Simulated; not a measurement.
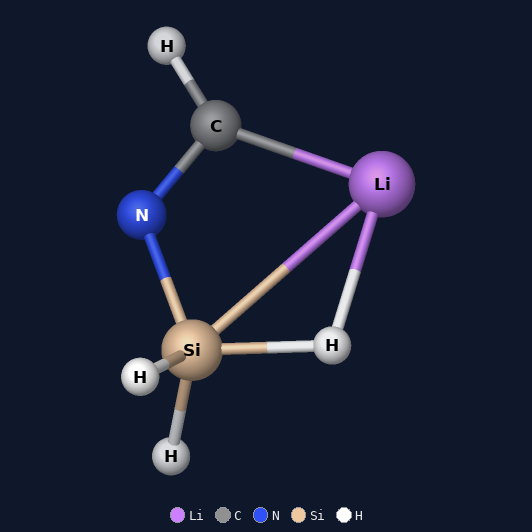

The computed structure is the end point of a PBE0-D4/def2-TZVP optimisation. No frequency run is at hand to confirm it as a minimum. Level of theory: RKS PBE0-D4/def2-TZVPP.

Predict the main results.

The species is CH₄LiNSi.
- HOMO energy (Kohn–Sham orbital): −4.65 eV
- LUMO energy (Kohn–Sham orbital): −0.99 eV
- HOMO–LUMO gap: 3.65 eV
- dispersion correction: −12.5 kJ/mol

The PBE0-D4/def2-TZVPP run behind this (8 atoms in its input) took 2.9 s of wall time on 2 threads of Arm Neoverse V1. The host was shared, so the time is rough. The program was a development build.
